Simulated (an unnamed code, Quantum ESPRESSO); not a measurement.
# Au(111) under a row of overlayers, part 2 of 9

Which overlayers raise and which lower the work function of Au(111), and does electronegativity predict it?

Quantum ESPRESSO 7.5; plane-wave DFT, PBE, GBRV ultrasoft pseudopotentials; geometry by the unnamed code with PAW datasets.

So far. Step 2 (Relaxation with the unnamed code, clean face): The relaxation lowers the energy by 11 meV an atom. Held were the atoms numbered 1, 2 and 3; the forces quoted are those on the free ones.

## Step 3: Self-consistent run, clean face

Open boundaries by another road: assume_isolated = 'esm' with bc1, the slab centred on z = 0.

Level of this step: plane-wave DFT, PBE, GBRV ultrasoft pseudopotentials (Quantum ESPRESSO 7.5).

clean.esm.in

```
&control
  prefix = 'clean.esm'
  outdir = './out'
  pseudo_dir = './pseudo'
  calculation = 'scf'
  tprnfor = .true.
/
&system
  ibrav = 0
  nat = 5
  ntyp = 1
  ecutwfc = 40
  ecutrho = 200
  occupations = 'smearing'
  smearing = 'mv'
  degauss = 0.02
  assume_isolated = 'esm'
  esm_bc = 'bc1'
/
&electrons
  conv_thr = 1e-07
  mixing_beta = 0.4
  electron_maxstep = 120
  mixing_mode = 'local-TF'
/
ATOMIC_SPECIES
  Au  196.9666  au_pbe_v1.uspp.F.UPF
CELL_PARAMETERS angstrom
  2.88499566719813 0.00000000000000 0.00000000000000
  1.44249783359907 2.49847953760162 0.00000000000000
  0.00000000000000 0.00000000000000 25.42235639320000
ATOMIC_POSITIONS crystal
  Au  0.666666666667 0.666666666667 -0.190520249632
  Au  0.000000000000 0.000000000000 -0.097862076632
  Au  0.333333333333 0.333333333333 -0.005203903532
  Au  0.666666666667 0.666666666667 0.091513164264
  Au  -0.000000000000 0.000000000000 0.190520249632
K_POINTS automatic
  12 12 1 0 0 0
```

On the command line:

```sh
$ OMP_NUM_THREADS=1 mpirun -n 4 pw.x -nk 4 -in clean.esm.in > clean.esm.out
```

The log of the run:

```text
Program PWSCF v.7.5 starts
[citation notice left out]

     Parallel version (MPI & OpenMP), running on       4 processor cores
     Number of MPI processes:                 4
     Threads/MPI process:                     1

     MPI processes distributed on     1 nodes
[...]
Current dimensions of program PWSCF are:
     Max number of different atomic species (ntypx) = 10
     Max number of k-points (npk) =  40000
     Max angular momentum in pseudopotentials (lmaxx) =  4
     Message from routine setup:
     using ibrav=0 with symmetry is DISCOURAGED, use correct ibrav instead

     K-points division:     npool     =       4
     Subspace diagonalization in iterative solution of the eigenvalue problem:
     a serial algorithm will be used

     G-vector sticks info
     --------------------
     sticks:   dense  smooth     PW     G-vecs:    dense   smooth      PW
     Sum         421     313    109                59221    41965    7887

     Using Slab Decomposition

     bravais-lattice index     =            0
     lattice parameter (alat)  =       5.4519  a.u.
     unit-cell volume          =    1236.6117 (a.u.)^3
     number of atoms/cell      =            5
     number of atomic types    =            1
     number of electrons       =        55.00
     number of Kohn-Sham states=           34
     kinetic-energy cutoff     =      40.0000  Ry
     charge density cutoff     =     200.0000  Ry
     scf convergence threshold =      1.0E-07
     mixing beta               =       0.4000
     number of iterations used =            8  local-TF  mixing
     Exchange-correlation= SLA  PW   PBE  PBE
                           (   1   4   3   4   0   0   0)

     Effective Screening Medium Method
     =================================
     Boundary Conditions: Vacuum-Slab-Vacuum
     total charge in unit cell        =   0.0000
     grid points for fit at edges     =        4

     celldm(1)=   5.451852  celldm(2)=   0.000000  celldm(3)=   0.000000
     celldm(4)=   0.000000  celldm(5)=   0.000000  celldm(6)=   0.000000

     crystal axes: (cart. coord. in units of alat)
               a(1) = (   1.000000   0.000000   0.000000 )
               a(2) = (   0.500000   0.866025   0.000000 )
               a(3) = (   0.000000   0.000000   8.811922 )

     reciprocal axes: (cart. coord. in units 2 pi/alat)
               b(1) = (  1.000000 -0.577350  0.000000 )
               b(2) = (  0.000000  1.154701  0.000000 )
               b(3) = (  0.000000  0.000000  0.113483 )

     PseudoPot. # 1 for Au read from file:
     ./pseudo/au_pbe_v1.uspp.F.UPF
     Pseudo is Ultrasoft + core correction, Zval = 11.0
     Generated by new atomic code, or converted to UPF format
     Using radial grid of  985 points,  7 beta functions with:
                l(1) =   0
                l(2) =   0
                l(3) =   1
                l(4) =   1
                l(5) =   2
                l(6) =   2
                l(7) =   3
     Q(r) pseudized with  6 coefficients,  rinner =    1.900   1.900   1.900
                                                       1.900   1.900   1.900
                                                       1.900

     atomic species   valence    mass     pseudopotential
     Au               11.00   196.96660     Au( 1.00)

      6 Sym. Ops. (no inversion) found

   Cartesian axes

     site n.     atom                  positions (alat units)
         1        Au     tau(   1) = (   1.0000000   0.5773503  -1.6788496  )
         2        Au     tau(   2) = (   0.0000000   0.0000000  -0.8623530  )
         3        Au     tau(   3) = (   0.5000000   0.2886751  -0.0458564  )
         4        Au     tau(   4) = (   1.0000000   0.5773503   0.8064069  )
         5        Au     tau(   5) = (   0.0000000   0.0000000   1.6788496  )

     number of k points=    19  Marzari-Vanderbilt smearing, width (Ry)=  0.0200
                       cart. coord. in units 2pi/alat
        k(    1) = (   0.0000000   0.0000000   0.0000000), wk =   0.0138889
        k(    2) = (   0.0000000   0.0962250   0.0000000), wk =   0.0833333
        k(    3) = (   0.0000000   0.1924501   0.0000000), wk =   0.0833333
        k(    4) = (   0.0000000   0.2886751   0.0000000), wk =   0.0833333
        k(    5) = (   0.0000000   0.3849002   0.0000000), wk =   0.0833333
        k(    6) = (   0.0000000   0.4811252   0.0000000), wk =   0.0833333
        k(    7) = (   0.0000000  -0.5773503   0.0000000), wk =   0.0416667
        k(    8) = (   0.0833333   0.1443376   0.0000000), wk =   0.0833333
        k(    9) = (   0.0833333   0.2405626   0.0000000), wk =   0.1666667
        k(   10) = (   0.0833333   0.3367877   0.0000000), wk =   0.1666667
[...]
k(   19) = (   0.3333333  -0.5773503   0.0000000), wk =   0.0277778

     Dense  grid:    59221 G-vectors     FFT dimensions: (  25,  25, 225)

     Smooth grid:    41965 G-vectors     FFT dimensions: (  24,  24, 200)

     Check: negative core charge=   -0.000006

     Initial potential from superposition of free atoms

     starting charge      54.9994, renormalised to      55.0000

     negative rho (up, down):  4.644E-05 0.000E+00
     Starting wfcs are   45 randomized atomic wfcs

     Self-consistent Calculation

     iteration #  1     ecut=    40.00 Ry     beta= 0.40
     Davidson diagonalization with overlap
     ethr =  1.00E-02,  avg # of iterations =  7.5

     Threshold (ethr) on eigenvalues was too large:
     Diagonalizing with lowered threshold

     Davidson diagonalization with overlap
     ethr =  4.53E-04,  avg # of iterations =  6.6

     negative rho (up, down):  2.197E-03 0.000E+00

     total energy              =    -574.88029066 Ry
     estimated scf accuracy    <       0.27586068 Ry

     iteration #  2     ecut=    40.00 Ry     beta= 0.40
[...]
negative rho (up, down):  8.540E-03 0.000E+00

[...]
total energy              =    -574.83923073 Ry
     estimated scf accuracy    <       0.12158590 Ry

     iteration #  3     ecut=    40.00 Ry     beta= 0.40
[...]
c_bands:  2 eigenvalues not converged
     c_bands:  2 eigenvalues not converged
     c_bands:  1 eigenvalues not converged
     c_bands:  1 eigenvalues not converged
[...]
estimated scf accuracy    <       0.00014716 Ry

     iteration #  8     ecut=    40.00 Ry     beta= 0.40
[...]
negative rho (up, down):  3.467E-03 0.000E+00

[...]
total energy              =    -574.89111927 Ry
     estimated scf accuracy    <       0.00013425 Ry

     iteration #  9     ecut=    40.00 Ry     beta= 0.40
[...]
negative rho (up, down):  1.816E-03 0.000E+00

[...]
total energy              =    -574.89153400 Ry
     estimated scf accuracy    <       0.00009601 Ry

     iteration # 10     ecut=    40.00 Ry     beta= 0.40
[...]
negative rho (up, down):  1.803E-03 0.000E+00

[...]
total energy              =    -574.89147961 Ry
     estimated scf accuracy    <       0.00025488 Ry

     iteration # 11     ecut=    40.00 Ry     beta= 0.40
[...]
negative rho (up, down):  7.161E-04 0.000E+00

[...]
total energy              =    -574.89174127 Ry
     estimated scf accuracy    <       0.00010413 Ry

     iteration # 12     ecut=    40.00 Ry     beta= 0.40
[...]
negative rho (up, down):  3.711E-04 0.000E+00

[...]
total energy              =    -574.89191478 Ry
     estimated scf accuracy    <       0.00034027 Ry

     iteration # 13     ecut=    40.00 Ry     beta= 0.40
[...]
c_bands:  1 eigenvalues not converged
[...]
negative rho (up, down):  5.251E-04 0.000E+00

[...]
total energy              =    -574.89187456 Ry
     estimated scf accuracy    <       0.00009469 Ry

     iteration # 14     ecut=    40.00 Ry     beta= 0.40
[...]
negative rho (up, down):  6.631E-04 0.000E+00

[...]
total energy              =    -574.89186702 Ry
     estimated scf accuracy    <       0.00004138 Ry

[...]
iteration # 29     ecut=    40.00 Ry     beta= 0.40
[...]
negative rho (up, down):  7.056E-05 0.000E+00

[...]
total energy              =    -574.89211954 Ry
     estimated scf accuracy    <       0.00000265 Ry

     iteration # 30     ecut=    40.00 Ry     beta= 0.40
[...]
negative rho (up, down):  7.440E-05 0.000E+00

[...]
total energy              =    -574.89211709 Ry
     estimated scf accuracy    <       0.00000173 Ry

     iteration # 31     ecut=    40.00 Ry     beta= 0.40
[...]
negative rho (up, down):  7.046E-05 0.000E+00

[...]
total energy              =    -574.89211956 Ry
     estimated scf accuracy    <       0.00000138 Ry

     iteration # 32     ecut=    40.00 Ry     beta= 0.40
[...]
negative rho (up, down):  7.225E-05 0.000E+00

[...]
total energy              =    -574.89211749 Ry
     estimated scf accuracy    <       0.00000154 Ry

     iteration # 33     ecut=    40.00 Ry     beta= 0.40
[...]
negative rho (up, down):  7.122E-05 0.000E+00

[...]
total energy              =    -574.89211832 Ry
     estimated scf accuracy    <       0.00000113 Ry

     iteration # 34     ecut=    40.00 Ry     beta= 0.40
[...]
negative rho (up, down):  7.423E-05 0.000E+00

[...]
total energy              =    -574.89211654 Ry
     estimated scf accuracy    <       0.00000089 Ry

     iteration # 35     ecut=    40.00 Ry     beta= 0.40
[...]
negative rho (up, down):  7.289E-05 0.000E+00

[...]
total energy              =    -574.89211672 Ry
     estimated scf accuracy    <       0.00000026 Ry

     iteration # 36     ecut=    40.00 Ry     beta= 0.40
[...]
negative rho (up, down):  7.267E-05 0.000E+00

[...]
End of self-consistent calculation

          k = 0.0000 0.0000 0.0000 (  5401 PWs)   bands (ev):

   -14.6167 -13.7154 -12.8090 -12.3834 -12.1648 -10.0019  -9.8872  -9.8391
    -9.8391  -9.7156  -9.7156  -9.5842  -9.5842  -9.4792  -9.3454  -9.3454
    -9.0990  -9.0990  -8.3996  -8.3640  -8.3640  -8.1589  -8.1589  -7.8003
    -7.8003  -7.3789  -7.3789  -7.2246  -7.2246  -6.1964  -5.2427  -1.2566
    -0.6920  -0.5484

          k = 0.0000 0.0962 0.0000 (  5377 PWs)   bands (ev):

   -14.4040 -13.5057 -12.6016 -12.1931 -11.9643 -10.1040  -9.9936  -9.9153
    -9.7229  -9.7078  -9.6482  -9.6073  -9.5406  -9.4533  -9.3681  -9.2228
    -9.1736  -8.9735  -8.8219  -8.4623  -8.4450  -8.1557  -8.1120  -7.8066
    -7.7677  -7.6228  -7.3831  -7.2206  -7.2094  -5.7677  -4.6265  -1.1340
    -0.5431  -0.3903

          k = 0.0000 0.1925 0.0000 (  5343 PWs)   bands (ev):

   -13.8048 -12.9332 -12.0621 -11.7080 -11.4473 -10.4321 -10.1936 -10.1144
    -9.8697  -9.7596  -9.5836  -9.4527  -9.4061  -9.3149  -9.3001  -9.1997
    -9.0805  -8.9156  -8.6952  -8.6668  -8.4658  -8.3534  -8.1593  -8.1065
    -7.8261  -7.6449  -7.3992  -7.2094  -6.6492  -5.0310  -3.3794  -0.7601
    -0.0814   0.0948

          k = 0.0000 0.2887 0.0000 (  5292 PWs)   bands (ev):

   -12.9817 -12.2450 -11.6138 -11.3074 -11.0065 -10.8118 -10.4008 -10.2061
    -9.9955  -9.7599  -9.6273  -9.4298  -9.3269  -9.2114  -9.0086  -8.8492
    -8.8461  -8.7045  -8.5324  -8.5017  -8.2735  -8.1488  -8.0828  -7.9218
    -7.8010  -7.4245  -7.3359  -7.1934  -6.0344  -4.2818  -1.9521  -0.0905
     0.7194   0.9224

          k = 0.0000 0.3849 0.0000 (  5282 PWs)   bands (ev):

   -12.3477 -11.8941 -11.6177 -11.3959 -11.1713 -10.9814 -10.6821 -10.1192
    -9.9188  -9.6891  -9.4450  -9.3822  -9.2912  -8.8389  -8.7116  -8.3168
    -8.2964  -8.1585  -7.9433  -7.8797  -7.8029  -7.7737  -7.6440  -7.5181
    -7.4305  -7.2854  -7.1490  -6.8371  -5.2533  -3.4167  -0.6400   0.9020
     1.4276   1.7755

          k = 0.0000 0.4811 0.0000 (  5238 PWs)   bands (ev):

   -12.1855 -11.9510 -11.6607 -11.5981 -11.3557 -11.0967 -10.8790 -10.2187
    -9.9353  -9.8355  -9.5598  -9.1369  -8.9081  -8.8287  -8.2543  -8.0961
    -7.7739  -7.6527  -7.3896  -7.3283  -7.3198  -7.2115  -7.1103  -6.9335
    -6.7628  -6.7279  -6.2117  -5.5745  -4.0568  -2.2453  -1.5064  -0.8165
     0.0924   1.1682

[...]
the Fermi energy is    -5.2759 ev

!    total energy              =    -574.89211658 Ry
     estimated scf accuracy    <       0.00000003 Ry
     smearing contrib. (-TS)   =      -0.00032296 Ry
     internal energy E=F+TS    =    -574.89179362 Ry

     The total energy is F=E-TS. E is the sum of the following terms:
     one-electron contribution =   11155.85194135 Ry
     hartree contribution      =   -5550.61379664 Ry
     xc contribution           =    -311.14665566 Ry
     ewald contribution        =   -5868.98328267 Ry

     convergence has been achieved in  36 iterations

     negative rho (up, down):  7.267E-05 0.000E+00

     Forces acting on atoms (cartesian axes, Ry/au):

     atom    1 type  1   force =     0.00000000    0.00000000   -0.01912048
     atom    2 type  1   force =     0.00000000    0.00000000    0.00536047
     atom    3 type  1   force =     0.00000000    0.00000000    0.01406100
     atom    4 type  1   force =     0.00000000    0.00000000    0.00046661
     atom    5 type  1   force =     0.00000000    0.00000000   -0.00070242

     Total force =     0.024346     Total SCF correction =     0.001236

[...]
=------------------------------------------------------------------------------=
   JOB DONE.
=------------------------------------------------------------------------------=
[...]
```

Read from the output:

- free energy: -7821.8057 eV
- Fermi energy: -5.276 eV
- vacuum line at the lower end of the cell, over the Fermi level: 5.217 eV
- vacuum line at the upper end of the cell, over the Fermi level: 5.335 eV

The potential energy, planar mean oscillates, so the rows of the table below give means over windows of 1.24 Å about each position, cut where the curve ends. Its maxima inside the range that stand out by 2 % of the span (Å: eV): -4.9: -1.80, -3.7: 0.403, -2.5: -2.17, -1.4: 0.344, -0.1: -2.07, 1.1: 1.08, 2.4: -2.10, 3.6: 1.58, 4.9: -1.64. Its minima: -5.2: -2.46, -4.4: -2.66, -2.9: -3.02, -2.0: -2.99, -0.6: -2.92, 0.3: -2.87, 1.9: -2.85, 2.7: -2.84, 4.4: -2.43, 5.2: -2.28.

Electrostatic potential energy of an electron; zero at the Fermi level. Potential energy, planar mean against z; means over each step:

```csv
z (Å),"potential energy, planar mean (eV)"
-12.03,5.22
-10.79,5.22
-9.55,5.22
-8.31,5.21
-7.07,5.01
-5.83,0.978
-4.59,-2.09
-3.35,-1.30
-2.11,-2.22
-0.87,-1.46
0.37,-1.78
1.61,-1.23
2.85,-1.66
4.09,-0.696
5.33,-1.12
6.57,4.51
7.81,5.31
9.05,5.33
10.29,5.33
11.53,5.33
```

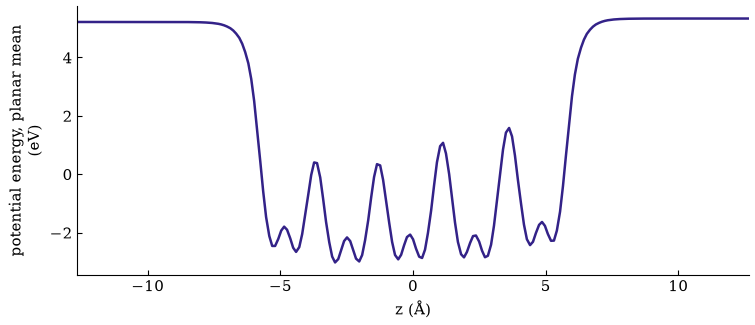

Potential energy, planar mean, plotted against z.

The vacuum levels are read from the outermost 0.7 Å of the cell on either side.

The run needed 36 iterations to bring the estimated error under 1e-07 Ry; the largest force on any atom, held or free, is 0.49 eV/Å.

Inside the slab this potential holds the local part of the pseudopotentials, which can be repulsive at the nuclei; only its value in the vacuum has a meaning of its own.

(Continued in part 3 of 9.)

[Logs are printed without paths, hosts, clocks, repeated set-up lines and the standing remarks that a program may print on its own settings, such as how far it seeks lower states.]

[Hosts, paths, dates, database ids (printed as entryN), source tags and the programs' standing remarks are cut or masked in the printed files.]

[Maps of the electrostatic potential energy from the unnamed code leave out the sawtooth potential of an applied field or a dipole correction, so their vacuum need not be flat; planar profiles and work functions include it.]
